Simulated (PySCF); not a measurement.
**AlI (iodoaluminum) at QCISD(T)/STO-3G**

What is the energy change on altering one bond length of AlI (iodoaluminum) at QCISD(T)/STO-3G? Input form: a Python script.

Program for the calculation: PySCF 2.14.0.

7 further runs of the same task are left out: 1 that didn't finish, 6 set aside as unsound or not needed.

### Step 1. The molecule

The species is AlI (2 atoms), meant as a singlet with charge 0. As SMILES, `[Al][I]`. Geometry: the measured bond length.

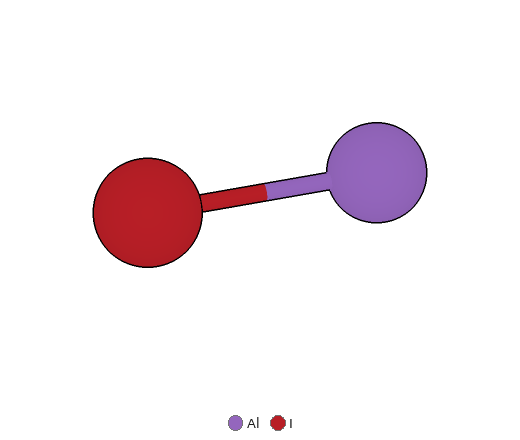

The structure, seen from a chosen angle (aluminium purple, iodine red).

### Step 2. A single-point energy at QCISD(T)/STO-3G

input.xyz reads:

```xyz
2
AlI
Al     0.000000     0.000000     0.000000
I      0.000000     0.000000     2.537102
```

calc.py reads:

```python
from pyscf import gto, cc

system = gto.M(
    atom='input.xyz',
    verbose=3,
    charge=0,
    max_memory=1860,
    basis='sto-3g',
)

mf = system.RHF()
mf.conv_tol = 1e-10
mf.kernel()
if not mf.converged:
    mf = mf.newton().run(mf.mo_coeff, mf.mo_occ)

mycc = cc.QCISD(mf, frozen=23)
mycc.kernel()
e_t = mycc.qcisd_t()
etot = mycc.e_tot + e_t
print('E = %.10f Eh' % etot)
```

Command:

```
$ OMP_NUM_THREADS=1 python calc.py
```

The log of the run:

```text
converged SCF energy = -7089.74716022623
E(QCISD) = -7089.784887456817  E_corr = -0.0377272305881526
QCISD(T) correction = -0.000469141699691285
E = -7089.7853565985 Eh
```

It took 0.76 s on 1 thread of Arm Neoverse V2, shared host; peak memory 0.12 GiB.

### Step 3. The distorted shape at the same level

calc.py reads:

```python
from pyscf import gto, cc

mol = gto.M(
    atom=[
    ('Al', (0.000000, 0.000000, -1.268598)),
    ('I', (0.000000, 0.000000, 2.537102)),
],
    basis='sto-3g',
    verbose=4,
    max_memory=1860,
    charge=0,
)

mf = mol.RHF()
mf.conv_tol = 1e-10
mf.kernel()
if not mf.converged:
    mf = mf.newton().run(mf.mo_coeff, mf.mo_occ)

mycc = cc.QCISD(mf, frozen=23)
mycc.kernel()
e_t = mycc.qcisd_t()
energy = mycc.e_tot + e_t
print(f'total energy: {energy:.8f} hartree')
```

Command:

```
$ OMP_NUM_THREADS=1 python calc.py
```

The log of the run:

```text
PySCF version 2.14.0

[INPUT] num. atoms = 2
[INPUT] num. electrons = 66
[INPUT] charge = 0
[INPUT] spin (= nelec alpha-beta = 2S) = 0
[INPUT] symmetry False subgroup None
[INPUT] Mole.unit = angstrom
[INPUT] Symbol           X                Y                Z      unit          X                Y                Z       unit  Magmom
[INPUT]  1 Al     0.000000000000   0.000000000000  -1.268598000000 AA    0.000000000000   0.000000000000  -2.397302782171 Bohr   0.0
[INPUT]  2 I      0.000000000000   0.000000000000   2.537102000000 AA    0.000000000000   0.000000000000   4.794427930086 Bohr   0.0

nuclear repulsion = 95.8044770538613
number of shells = 16
number of NR pGTOs = 108
number of NR cGTOs = 36
basis = sto-3g
ecp = {}

******** <class 'pyscf.scf.hf.RHF'> ********
method = RHF
initial guess = minao
damping factor = 0
level_shift factor = 0
DIIS = <class 'pyscf.scf.diis.CDIIS'>
diis_start_cycle = 1
diis_space = 8
diis_damp = 0
SCF conv_tol = 1e-10
SCF conv_tol_grad = None
SCF max_cycles = 50
direct_scf = True
direct_scf_tol = 1e-13
Set gradient conv threshold to 1e-05
Initial guess from minao.
init E= -7066.87856038558
  HOMO = -0.460222537577278  LUMO = 0.112494061490278  gap/eV = 15.58441
cycle= 1 E= -7089.6229631411  delta_E= -22.7  |g|= 0.104  |ddm|= 1.18
  HOMO = -0.0636320992584155  LUMO = 0.16018861185267  gap/eV = 6.09047
cycle= 2 E= -7089.63855407669  delta_E= -0.0156  |g|= 0.0333  |ddm|= 0.454
  HOMO = -0.0841352998289598  LUMO = 0.175787926429922  gap/eV = 7.07287
cycle= 3 E= -7089.64095802151  delta_E= -0.0024  |g|= 0.00743  |ddm|= 0.224
  HOMO = -0.0940956765850442  LUMO = 0.186541355554331  gap/eV = 7.63652
cycle= 4 E= -7089.64106719894  delta_E= -0.000109  |g|= 0.000971  |ddm|= 0.0521
  HOMO = -0.0944930310948496  LUMO = 0.187063032478024  gap/eV = 7.66153
cycle= 5 E= -7089.64106931483  delta_E= -2.12e-06  |g|= 0.000206  |ddm|= 0.00721
  HOMO = -0.0945374750060371  LUMO = 0.187129093599596  gap/eV = 7.66454
cycle= 6 E= -7089.64106945435  delta_E= -1.4e-07  |g|= 4.21e-05  |ddm|= 0.002
  HOMO = -0.0945231888417057  LUMO = 0.187105104272153  gap/eV = 7.66350
cycle= 7 E= -7089.64106945983  delta_E= -5.48e-09  |g|= 2.05e-06  |ddm|= 0.000469
  HOMO = -0.0945244049637819  LUMO = 0.187107126825485  gap/eV = 7.66358
cycle= 8 E= -7089.64106945984  delta_E= -1.18e-11  |g|= 2.43e-07  |ddm|= 1.32e-05
  HOMO = -0.0945243333628948  LUMO = 0.187107044227929  gap/eV = 7.66358
Extra cycle  E= -7089.64106945984  delta_E= 9.09e-13  |g|= 7.12e-08  |ddm|= 1.34e-06
converged SCF energy = -7089.64106945984

******** <class 'pyscf.cc.qcisd.QCISD'> ********
QCISD nocc = 10, nmo = 13
frozen orbitals 23
max_cycle = 50
direct = 0
conv_tol = 1e-07
conv_tol_normt = 1e-05
diis_space = 6
diis_start_cycle = 0
diis_start_energy_diff = 1e+09
Init t2, MP2 energy = -7089.66384695255  E_corr(MP2) -0.022777492715282
Init E_corr(QCISD) = -0.0227774927152887
cycle = 1  E_corr(QCISD) = -0.0314176193107783  dE = -0.0086401266  norm(t1,t2) = 0.0577007
cycle = 2  E_corr(QCISD) = -0.0355988565039662  dE = -0.00418123719  norm(t1,t2) = 0.0269282
cycle = 3  E_corr(QCISD) = -0.0366709361198057  dE = -0.00107207962  norm(t1,t2) = 0.0132524
cycle = 4  E_corr(QCISD) = -0.0379810313288997  dE = -0.00131009521  norm(t1,t2) = 0.00627781
cycle = 5  E_corr(QCISD) = -0.0379972844554251  dE = -1.62531265e-05  norm(t1,t2) = 0.000935331
cycle = 6  E_corr(QCISD) = -0.0379919856201694  dE = 5.29883526e-06  norm(t1,t2) = 0.00021529
cycle = 7  E_corr(QCISD) = -0.0379925087832492  dE = -5.2316308e-07  norm(t1,t2) = 7.5413e-05
cycle = 8  E_corr(QCISD) = -0.037993671356917  dE = -1.16257367e-06  norm(t1,t2) = 1.31452e-05
cycle = 9  E_corr(QCISD) = -0.0379936971858834  dE = -2.58289664e-08  norm(t1,t2) = 5.437e-06
QCISD converged
E(QCISD) = -7089.679063157022  E_corr = -0.03799369718588344
QCISD(T) correction = -4.5070376788915e-05
total energy: -7089.67910823 hartree
```

Wall time 0.75 s (1 thread of Arm Neoverse V2, shared host); peak memory 0.12 GiB.

### Step 4. Summary of results

Level: QCISD(T)/STO-3G, 23 core orbitals frozen.

```
                                                          quantity           value
                                         first shape: total energy  -7089.78536 Eh
                 first shape: dipole moment (Hartree–Fock density)          5.42 D
                  first shape: HOMO energy (Hartree–Fock orbitals)        -5.18 eV
                  first shape: LUMO energy (Hartree–Fock orbitals)         8.17 eV
                first shape: HOMO–LUMO gap (Hartree–Fock orbitals)        13.35 eV
         first shape: correlation energy (23 core orbitals frozen)       -38.2 mEh
                                       first shape: (T) correction       -0.47 mEh
                                        first shape: T1 diagnostic           0.006
                                     distorted shape: total energy  -7089.67911 Eh
             distorted shape: dipole moment (Hartree–Fock density)         15.65 D
              distorted shape: HOMO energy (Hartree–Fock orbitals)        -2.57 eV
              distorted shape: LUMO energy (Hartree–Fock orbitals)         5.09 eV
            distorted shape: HOMO–LUMO gap (Hartree–Fock orbitals)         7.66 eV
     distorted shape: correlation energy (23 core orbitals frozen)       -38.0 mEh
                                   distorted shape: (T) correction       -0.05 mEh
                                    distorted shape: T1 diagnostic           0.004
energy change with the Al1–I2 bond stretched from 2.537 to 3.806 Å        2.891 eV
```

What this shows: With the Al1–I2 bond stretched from 2.537 to 3.806 Å the energy rises by 2.89 eV (67 kcal/mol). The first shape isn't relaxed at this level, so the change isn't measured from a minimum. The minimal basis adds a large error of its own. The triples (first shape) make up 1.2 % of the correlation energy. Relativity is left out (first shape) although the molecule holds a heavy atom. The triples (distorted shape) make up 0.1 % of the correlation energy. Relativity is left out (distorted shape) although the molecule holds a heavy atom.
